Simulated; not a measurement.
# GeH2 (model cell, started as rutile): from the cell to its phonons

Wanted: vibrations and spectra of GeH2 (model cell, started as rutile); the cell is already relaxed.

Program: an electronic-structure code. Level of theory: DFT PBEsol, scalar-relativistic, plane waves, PAW. Results are calculated unless marked as measured.

The structure was built from a prototype and need not be the compound's stable phase.

## 1. The structure

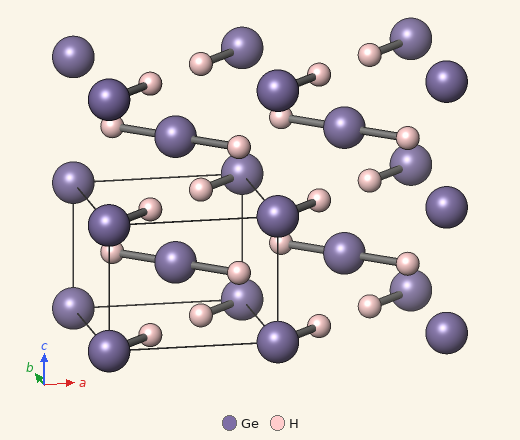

Start, viewed slightly off an axis; germanium purple, hydrogen pink. 2×1×2 cells are drawn. Bonds to atoms that aren't drawn are left out. Some periodic images of atoms are drawn too.

## 2. Response at finite wavevector

The cell comes from relaxations at this level that are not shown. Stability and thermal properties need the whole zone. Linear response on a 2×2×2 q mesh gives force constants as far as a supercell of that size would.

input.yaml reads:

```yaml
crystal:
  lattice:
    - [4.3161536403, 0.0, 0.0]
    - [0.0, 4.3161536403, 0.0]
    - [0.0, 0.0, 3.2501309717]
  atoms:
    - { symbol: Ge, position: [0.0, 0.0, 0.0] }
    - { symbol: Ge, position: [0.5, 0.5, 0.5] }
    - { symbol: H, position: [0.3096270202, 0.3096270202, 0.0] }
    - { symbol: H, position: [0.6903729798, 0.6903729798, 0.0] }
    - { symbol: H, position: [0.8096270202, 0.1903729798, 0.5] }
    - { symbol: H, position: [0.1903729798, 0.8096270202, 0.5] }
kpoints:
  mp_grid: { grid: [8, 8, 10] }
hamiltonian:
  xc: pbesol
scf:
  occupations: { method: methfessel_paxton, width: 0.15 }
output:
  eigenvalues: true
phonons:
  method: dfpt
  qmesh: [2, 2, 2]
  temperatures: { t_max: 1000, t_step: 50 }
  qpath:
    path:
      - [[0.0, 0.0, 0.0], [0.0, 0.5, 0.0], [0.5, 0.5, 0.0], [0.0, 0.0, 0.0], [0.0, 0.0, 0.5], [0.0, 0.5, 0.5], [0.5, 0.5, 0.5], [0.0, 0.0, 0.5]]
      - [[0.0, 0.5, 0.0], [0.0, 0.5, 0.5]]
      - [[0.5, 0.5, 0.0], [0.5, 0.5, 0.5]]
    npoints: 10
```

Launch:

```
$ dft run input.yaml --threads 8 --pin off --max-ram 14336MiB --backend cpu --events-out ev --progress --plain --runs-dir out
```

Numbers of over 12 decimals in the logs are rounded to 6 here.

Output:

```text
Warning: phonons: the dynamical matrix that this run interpolates holds no multipole term above the dipole-dipole one, and a site of this crystal is no centre of inversion, so its interpolated transverse optical and acoustic branches and sound speeds can stay off near Gamma, and the density of states and the thermodynamics with them. What a run solves at a wave vector of phonons.qpoints, Gamma apart, where the deck admits one, is free of this, and under fd what a larger phonons.supercell samples
Engine: dft, aarch64-unknown-linux-gnu
Pseudopotentials: kind: paw
Pseudopotential: Ge, paw, valence charge 14, recommended cutoff 420 eV (normal), Ge.paw
Pseudopotential: H, paw, valence charge 1, recommended cutoff 420 eV (normal), H.paw
Functional definition: PBEsol
  exchange = pbesol_x
  correlation = pbesol_c
Crystal: 6 atoms, lattice volume = 60.547 Å³
Basis set: ecut = 420 eV, 1171 PW (Γ), exchange–correlation on 60×60×48 points (8 copies of the dense FFT grid, shifted against one another)
Bands: 22, of which v1, the nominal top of the filled ones, is band 16 counted from 1 (15 counted from 0)
Symmetry: 16 space group operations
k-points: 90 of 640
Non-local potential: Ge, projectors of the file, l = 0: 2, l = 1: 2, l = 2: 3, l = 3: 1
Non-local potential: H, projectors of the file, l = 0: 2, l = 1: 1
PAW form: soft (Blöchl's): semilocal exchange-correlation on the pseudo side does not see the compensation charge
PAW frozen core: Ge, regenerated for the run's functional, and the local potential with it (the file was generated under x = pbe(κ = 0.804, μ = 0.219515), c = pbe(β = 0.066725))
PAW one-centre angular grid: Ge, 590 points (default); XC on 64 Gauss nodes
PAW one-centre angular grid: H, 110 points (default); XC on 64 Gauss nodes
Initial density: superposition of atomic densities (neutral atoms: chi_scale 0, normalization atom), corrected by the library's trained network
Initial wavefunctions: pseudopotential atomic-orbital guess
Functional: x = pbesol(κ = 0.804, μ = 0.123457), c = pbesol(β = 0.046)
SCF iter   1: F=—  HF=-8566.751557 eV  |F-HF|=—  |Δ(HF+E_count)|=         —  Δρ=7.97e-3  dr2=2.96e-2  ethr=1.77e-3  ⟨swp⟩=5.1  Hψ=8043  notcnv=0
preconditioner: auto → Kerker (q_TF=auto, 2.453 Å⁻¹)  [metal: Δε(μ)=0.047 eV  Ē_g=21.867 eV  σ=0.150 eV  W_gap=0.26  n_scr=18 (ndim 8)  ℏωp=27.0 eV  f_vac=0.000  D(μ)=1.41/eV (n_scr^D=6)]
SCF iter   2: F=—  HF=-8566.743470 eV  |F-HF|=—  |Δ(HF+E_count)|=   8.09e-3  S|Δr|=    0.00e0  Δρ=4.20e-3  dr2=8.70e-3  ethr=9.24e-5  ⟨swp⟩=1.0  Hψ=2700  notcnv=0
SCF iter   3: F=—  HF=-8566.740679 eV  |F-HF|=—  |Δ(HF+E_count)|=   2.79e-3  S|Δr|=    0.00e0  Δρ=6.81e-4  dr2=1.49e-4  ethr=2.72e-5  ⟨swp⟩=3.0  Hψ=3361  notcnv=0
SCF iter   4: F=—  HF=-8566.740524 eV  |F-HF|=—  |Δ(HF+E_count)|=   1.55e-4  S|Δr|=    0.00e0  Δρ=3.88e-4  dr2=5.42e-5  ethr=4.67e-7  ⟨swp⟩=2.2  Hψ=3143  notcnv=0
SCF iter   5: F=—  HF=-8566.740564 eV  |F-HF|=—  |Δ(HF+E_count)|=   3.99e-5  S|Δr|=    0.00e0  Δρ=1.68e-4  dr2=1.13e-5  ethr=1.70e-7  ⟨swp⟩=2.0  Hψ=3320  notcnv=0
SCF iter   6: F=—  HF=-8566.740555 eV  |F-HF|=—  |Δ(HF+E_count)|=   9.28e-6  S|Δr|=    0.00e0  Δρ=5.09e-5  dr2=1.46e-6  ethr=3.53e-8  ⟨swp⟩=2.0  Hψ=3251  notcnv=0
SCF iter   7: F=—  HF=-8566.740554 eV  |F-HF|=—  |Δ(HF+E_count)|=   6.74e-7  S|Δr|=    0.00e0  Δρ=5.37e-6  dr2=3.10e-8  ethr=4.58e-9  ⟨swp⟩=2.0  Hψ=3320  notcnv=0
SCF iter   8: F=—  HF=-8566.740554 eV  |F-HF|=—  |Δ(HF+E_count)|=   3.86e-9  S|Δr|=    0.00e0  Δρ=2.04e-6  dr2=1.56e-9  ethr=9.69e-11  ⟨swp⟩=2.0  Hψ=3321  notcnv=0
SCF iter   9: F=—  HF=-8566.740554 eV  |F-HF|=—  |Δ(HF+E_count)|=  6.20e-10  S|Δr|=    0.00e0  Δρ=2.65e-7  dr2=3.22e-11  ethr=4.88e-12  ⟨swp⟩=2.0  Hψ=2918  notcnv=0
SCF iter  10: F=-8566.740554 eV  HF=-8566.740554 eV  |F-HF|=1.82e-12  |Δ(HF+E_count)|=  1.27e-11  S|Δr|=    0.00e0  Δρ=2.48e-8  dr2=3.82e-13  ethr=1.00e-12  ⟨swp⟩=7.4  Hψ=8478  notcnv=0
SCF 1 converged in 10 iterations: F = -8566.740554 eV  dr2 = 3.82e-13
  greatest PAW one-centre occupation: 0.998 electrons in one spin orbital (limit 2), on the Ge atom at site 0 (counted from 0), in its partial waves of l = 2
Initial density: read from a saved state, or passed on in memory by an earlier SCF of this step, an earlier step, the calling program or the single point that the run made first
iter 1 solved again at ethr=1.21e-7 eV; its pass at ethr=3.10e-3 eV (dr2=3.86e-5 eV) is discarded
SCF iter   1: F=—  HF=-8566.740554 eV  |F-HF|=—  |Δ(HF+E_count)|=         —  Δρ=3.32e-7  dr2=5.64e-11  ethr=1.21e-7  ⟨swp⟩=2.9  Hψ=12697  notcnv=0
eigensolver tolerance schedule: the retry pair's looser diagonalisation over-reported the residual by 683943.40 of it (diagonalisation noise at an unbounded share of the residual, at the tolerance the schedule requests for it); recorded, not acted on — ethr = c·dr2/N_el stays at c = 1.0e-1
preconditioner: auto → Kerker (q_TF=auto, 2.453 Å⁻¹)  [metal: Δε(μ)=0.062 eV  Ē_g=21.840 eV  σ=0.150 eV  W_gap=0.34  n_scr=18 (ndim 8)  ℏωp=27.0 eV  f_vac=0.000  D(μ)=1.35/eV (n_scr^D=6)]
SCF iter   2: F=—  HF=-8566.740554 eV  |F-HF|=—  |Δ(HF+E_count)|=   1.20e-7  S|Δr|=    0.00e0  Δρ=2.88e-7  dr2=3.19e-11  ethr=1.00e-12  ⟨swp⟩=3.1  Hψ=4679  notcnv=0
SCF iter   3: F=—  HF=-8566.740554 eV  |F-HF|=—  |Δ(HF+E_count)|=  4.91e-11  S|Δr|=    0.00e0  Δρ=1.48e-7  dr2=9.69e-12  ethr=1.00e-12  ⟨swp⟩=1.9  Hψ=4951  notcnv=0
SCF iter   4: F=-8566.740554 eV  HF=-8566.740554 eV  |F-HF|=5.46e-12  |Δ(HF+E_count)|=  1.09e-11  S|Δr|=    0.00e0  Δρ=7.08e-8  dr2=2.67e-12  ethr=1.00e-12  ⟨swp⟩=2.0  Hψ=3777  notcnv=0
SCF 2 converged in 4 iterations: F = -8566.740554 eV  dr2 = 2.67e-12
  greatest PAW one-centre occupation: 0.998 electrons in one spin orbital (limit 2), on the Ge atom at site 1 (counted from 0), in its partial waves of l = 2
phonons: the bands overlap, so this run is a metal and interpolates without the dipole-dipole term. If the crystal is really an insulator or semiconductor, its LO-TO splitting is missing
NSCF: frozen V_eff on 90 k-points
NSCF: frozen V_eff on 204 k-points
DFPT response loops at q = (0, 0, 0) (fractional): preconditioner auto → Kerker (q_TF=auto, 2.453 Å⁻¹) (partly filled bands, converged f_vac=0.000); β = 1.00, the filter's whole step (`scf.mixing.beta` (0.50) is not read by the response loops under this deck's `scf.mixing.preconditioner`; to damp them name `kerker` or `kerker_dos`, under which they read `scf.mixing.beta`, and type it under 1.00, their step now; both keys bind the ground state too); Broyden in place of MSR1
NSCF: frozen V_eff on 408 k-points
DFPT response loops at q = (0, 0, -0.5) (fractional): mixed as the last ones told, above
NSCF: frozen V_eff on 408 k-points
DFPT response loops at q = (0, -0.5, 0) (fractional): mixed as the last ones told, above
NSCF: frozen V_eff on 408 k-points
DFPT response loops at q = (0, -0.5, -0.5) (fractional): mixed as the last ones told, above
NSCF: frozen V_eff on 408 k-points
DFPT response loops at q = (-0.5, -0.5, 0) (fractional): mixed as the last ones told, above
NSCF: frozen V_eff on 408 k-points
DFPT response loops at q = (-0.5, -0.5, -0.5) (fractional): mixed as the last ones told, above
SCF converged after 10 iterations
Stability not checked: this state was not tested for a lower state beside it, because cold or Methfessel-Paxton smearing, or corrected tetrahedra, fill the levels in a way that the test cannot read (fill_not_monotonic; see scf.lower_state_search)
Free energy (F): -8566.740554 eV
Harris-Foulkes:  -8566.740554 eV  (|F-HF|=1.82e-12)
Internal energy: -8566.739779 eV  (E = F + TS)
E sigma→0 (E₀):  -8566.740360 eV
Entropy (-TS):   -0.000775 eV (-0.129 meV/atom)
Fermi energy:    7.140968 eV
--- Per-component energies (eV) ---
  E_band       = -346.082914
  E_kinetic    = 271.396179
  E_local      = -4920.341938  (includes V_loc(G=0)·N_el)
  E_nonlocal   = 838.221638
  E_hartree    = 2125.827608
  E_xc         = -184.217509
  E_vxc        = -173.844619  (∫ρ·V_xc dr)
  E_paw        = -3951.527377  (= ΣΔE_a)
  E_vpaw       = -613.166150  (= ΣTr[D̂ρ^β])
  E_aug_tail   = -0.003212  (compensation charges beyond the density's cutoff)
  E_ewald      = -2747.931040
  E_core_change = 1.835872  (= ΣΔE_core)
  E_smearing   = -0.000775  (= −TS)
  E_closure    = 0.000000  (closes the sum)
  Σ components = -8566.740554   (vs F -8566.740554, Δ=0.00e0)
--- Band table (eV; the first three rows and the last of 90) ---
  k-point 0: bands = [... 12 lower, 1.0863, 1.0863, 5.4195, 8.5799, 9.0323, 9.8880, 9.8880, 12.3198, ... 2 higher]
  k-point 1: bands = [... 12 lower, 1.2048, 1.2048, 4.4086, 9.1704, 9.2129, 9.9352, 9.9352, 10.6166, ... 2 higher]
  k-point 2: bands = [... 12 lower, 1.5470, 1.5470, 2.6241, 8.4250, 9.5849, 9.8609, 9.8609, 10.1129, ... 2 higher]
  k-point 89: bands = [... 12 lower, 1.2300, 1.2300, 1.7669, 1.7669, 5.5296, 5.5296, 13.9744, 13.9744, ... 2 higher]
--- Phonons (Γ-DFPT): 4 representative perturbations + reference (Σ response iterations 15) ---
  ASR residual: 1.188e-5 → 0.000e0 eV/Å²; symmetrization residual: 2.792e-7 eV/Å²
  ASR residual per site (eV/Å²): 1.19e-5 1.19e-5 3.40e-6 3.40e-6 3.40e-6 3.40e-6
  Γ frequencies (cm⁻¹): -553.27 -395.54 0.00 0.00 0.00 95.89 175.40 175.40 296.63 355.77 355.77 558.85 558.85 607.97 607.97 722.24 881.82 1121.42
--- Phonons (arbitrary-q DFPT): 6 irreducible q on the 2×2×2 mesh ---
  q = [0.0000, 0.0000, 0.0000] (star 1, of the zone-centre solve; hermiticity 1.15e-7, symmetrization 3.24e-12): -553.27 -395.54 -0.00 -0.00 0.00 95.89 175.40 175.40 296.63 355.77 355.77 558.85 558.85 607.97 607.97 722.24 881.82 1121.42
  q = [0.0000, 0.0000, -0.5000] (star 1, 4 solved perturbations in 660 linear systems a pass and spin channel, the states on 204 of 640 k-point pairs; hermiticity 5.77e-8, symmetrization 1.09e-12): -828.53 -828.53 80.52 80.52 108.16 108.16 173.81 173.81 308.02 308.02 365.11 365.11 527.94 527.94 673.22 673.22 979.75 979.75
  q = [0.0000, -0.5000, 0.0000] (star 2, 6 solved perturbations on 204 of 640 k-point pairs; hermiticity 1.29e-7, symmetrization 5.29e-13): -329.54 -329.54 41.99 41.99 99.83 99.83 106.50 106.50 394.93 394.93 531.85 531.85 616.22 616.22 672.61 672.61 944.91 944.91
  q = [0.0000, -0.5000, -0.5000] (star 2, 6 solved perturbations on 204 of 640 k-point pairs; hermiticity 3.90e-8, symmetrization 7.09e-14): -675.59 -675.59 10.90 10.90 93.24 93.24 179.52 179.52 374.44 374.44 483.49 483.49 555.00 555.00 729.10 729.10 1009.57 1009.57
  q = [-0.5000, -0.5000, 0.0000] (star 1, 4 solved perturbations in 660 linear systems a pass and spin channel, the states on 204 of 640 k-point pairs; hermiticity 4.12e-8, symmetrization 1.21e-12): -450.78 -450.78 -136.08 -136.08 53.97 53.97 62.18 62.18 190.35 190.35 490.07 490.07 553.72 553.72 574.70 574.70 980.04 980.04
  q = [-0.5000, -0.5000, -0.5000] (star 1, 4 solved perturbations in 660 linear systems a pass and spin channel, the states on 204 of 640 k-point pairs; hermiticity 3.36e-8, symmetrization 8.91e-13): -785.88 -785.88 68.41 68.41 114.43 114.43 175.21 175.21 351.14 351.14 493.57 493.57 574.14 574.14 607.81 607.81 965.70 965.70
  sum rule: each row above includes the acoustic sum rule's correction from the zone centre's row sums; it moved no ω² by more than (0.98 cm⁻¹)²
  mesh force constants: q→R imaginary residual 2.86e-17; ASR residual 1.188e-5 → 0.000e0 eV/Å²; symmetrization residual 2.220e-15 eV/Å²
  interpolated dispersion: 93 rows × 18 modes
  density of states and harmonic sums: on the 14×14×20 q-mesh, interpolated from the force constants of a 2×2×2 supercell (no non-analytic term)
  largest difference from the sums on the solved wave vectors: F 5.10e-2 eV, S 5.99e-5 and C_V 3.73e-5 eV/K
  zero-point energy: 0.396150 eV/cell   skipped modes (ω ≤ 0): 998, of them read as no rigid motion or as one in doubt: 995 (2.485e0 modes/cell left out, lowest -828.53 cm⁻¹)   left out of the sums: 1.38e-1 of the cell's modes: C_V's classical limit lies that fraction below 3 k_B per atom; for a crystal, a wire or a layer, F and S can be off by more, and a phonons.interpolated_qmesh denser along its periods is the remedy for the sampling
```

The job ended after 88 s (8 threads of Arm Neoverse V2, shared host; peak memory 1 GiB; 11 min of CPU time).

This step gave:

```yaml
volume_per_atom: 10.09 Å³
gap_on_the_k_mesh: 0 eV
sum_rule_residual_before_enforcement: 1.19e-5 eV/Å²
lowest_frequency_on_the_path: -828.5 cm⁻¹
point_group: 4/mmm
highest_frequency_on_the_path_or_at_a_solved_wavevector: 1121 cm⁻¹
highest_optical_mode_at_the_zone_centre_no_lo_to_term: 1121 cm⁻¹
lowest_optical_zone_centre_mode: -553.3 cm⁻¹
lowest_mode_on_the_q_mesh_acoustic_modes_at_gamma_apart: -828.5 cm⁻¹
```

Frequencies (cm⁻¹) solved at each irreducible wavevector; negative means imaginary. Frequencies by wavevector, by row:

```csv
q in reciprocal lattice units,star,mode 1,mode 2,mode 3,mode 4,mode 16,mode 17,mode 18
0 0 0,1,-553.3,-395.5,0,0,722.2,881.8,1121
0 0 -0.5,1,-828.5,-828.5,80.5,80.5,673.2,979.8,979.8
0 -0.5 0,2,-329.5,-329.5,42,42,672.6,944.9,944.9
0 -0.5 -0.5,2,-675.6,-675.6,10.9,10.9,729.1,1010,1010
-0.5 -0.5 0,1,-450.8,-450.8,-136.1,-136.1,574.7,980,980
-0.5 -0.5 -0.5,1,-785.9,-785.9,68.4,68.4,607.8,965.7,965.7
```

Interpolated from a 2×2×2 q mesh, rough between the solved points. The phonon branches at the labelled points (cm⁻¹):

```
    point  branch 1  branch 2  branch 3  branch 4  branch 15  branch 16  branch 17  branch 18
        Γ      -553      -396         0         0        608        722        882       1121
        X      -330      -330        42        42        673        673        945        945
        M      -451      -451      -136      -136        575        575        980        980
        Γ      -553      -396         0         0        608        722        882       1121
        Z      -828      -828        80        80        673        673        980        980
        R      -676      -676        11        11        729        729       1010       1010
        A      -786      -786        68        68        608        608        966        966
        Z      -828      -828        80        80        673        673        980        980
jump to X      -330      -330        42        42        673        673        945        945
        R      -676      -676        11        11        729        729       1010       1010
jump to M      -451      -451      -136      -136        575        575        980        980
        A      -786      -786        68        68        608        608        966        966
```

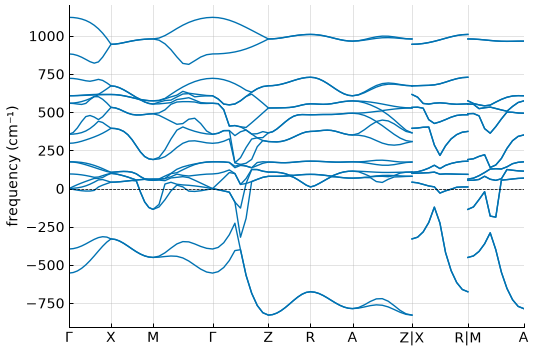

Phonon branches along the path.

The phonon density of states has structure finer than the step of the table below, so its rows give means over 100 cm⁻¹, whole bins alone (the curve runs from -830 to 1130 cm⁻¹). Peaks (cm⁻¹: height): 90.0: 0.0518, 150.0: 0.0367, 450.0: 0.0273, 570.0: 0.0254, 970.0: 0.0153.

Tetrahedra on a 14×14×20 mesh, mean over bins of 20 cm-1. Interpolated from a 2×2×2 q mesh, rough between the solved points. The phonon density of states by wavenumber; means over each step:

```
wavenumber (cm⁻¹)  phonon density of states (1/cm⁻¹/cell)
             -700                                 0.00378
             -600                                 0.00220
             -500                                 0.00216
             -400                                 0.00434
             -300                                 0.00484
             -200                                 0.00207
             -100                                 0.00187
                0                                  0.0129
              100                                  0.0359
              200                                  0.0145
              300                                 0.00872
              400                                  0.0155
              500                                  0.0196
              600                                  0.0201
              700                                  0.0106
              800                                  9.8e-4
              900                                 0.00506
             1000                                  0.0116
```

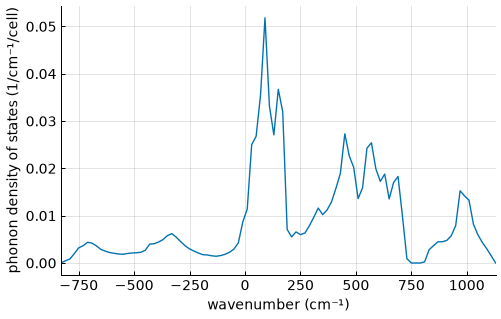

Phonon density of states, plotted against wavenumber.

The partial phonon density of states has structure finer than the step of the table below, so its rows give means over 200 cm⁻¹, whole bins alone (the curve runs from -833 to 1165 cm⁻¹). Peaks (cm⁻¹: height): Ge 84.3: 0.0404; H -317.8: 0.00543, 461.3: 0.0231, 561.8: 0.0248, 989.1: 0.0146.

Phonopy on the run's constants, 13x13x17 mesh, Gaussian sigma 14.3 cm-1. Interpolated from a 2×2×2 q mesh, rough between the solved points. Table of partial phonon density of states by wavenumber; means over each step; values in 1/cm⁻¹/cell:

```
wavenumber (cm⁻¹)      Ge        H
             -600  4.6e-6  0.00245
             -400  1.1e-4  0.00384
             -200  3.4e-4  0.00263
                0  0.0155   8.1e-4
              200  0.0136  0.00350
              400  3.1e-4   0.0157
              600  1.0e-4   0.0182
              800  1.5e-5  0.00295
             1000  7.3e-6  0.00818
```

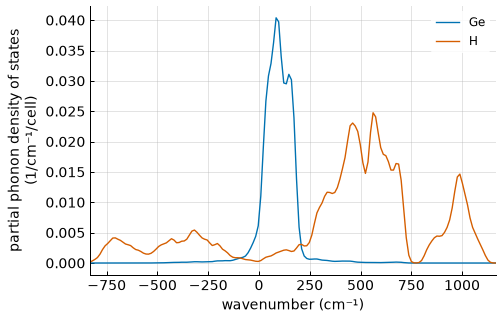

Partial phonon density of states against wavenumber.

Symmetry leaves 6 wavevectors to solve. The lowest mode among them, the acoustic zeros apart, lies at q = (0, 0, -0.5) and is imaginary, 828.5i cm⁻¹, so the energy falls along it.

## 3. Summary of results

```json
{
 "space group (within 0.01 Å)": "P4_2/mnm",
 "volume per atom": "10.1 Å³",
 "electronic character": "no gap on this mesh",
 "highest optical mode at the zone centre (no LO-TO term)": "1121 cm⁻¹",
 "lowest optical zone-centre mode": "-553 cm⁻¹",
 "lowest mode on the q mesh (acoustic modes at Γ apart)": "-829 cm⁻¹",
 "highest frequency on the path or at a solved wavevector": "1121 cm⁻¹",
 "imaginary modes on the 2×2×2 q mesh": "yes"
}
```

Modes are clearly imaginary (beyond 10i cm⁻¹) at 6 of the 6 irreducible wavevectors, most at q = (0, 0, -0.5) (828.5i cm⁻¹), so this structure is not a minimum of the energy. The optical modes at Γ span -553 to 1121 cm⁻¹ (negative means imaginary). The q mesh stands for a supercell only 6.5 Å across, so branches between the solved wavevectors are rough. With no gap, or one that is small against the smearing, the frequencies hang on the k mesh and the smearing, most of all near Kohn anomalies. The starting cell was built on a prototype and not taken from a measurement, so the phase need not exist. These are harmonic frequencies at zero temperature: anharmonic shifts, linewidths and thermal expansion are left out.

[Logs are printed without paths, hosts, clocks, repeated set-up lines and the standing remarks that a program may print on its own settings, such as how far it seeks lower states.]

[Hosts, paths, dates, database ids (printed as entryN), source tags and the programs' standing remarks are cut or masked in the printed files.]
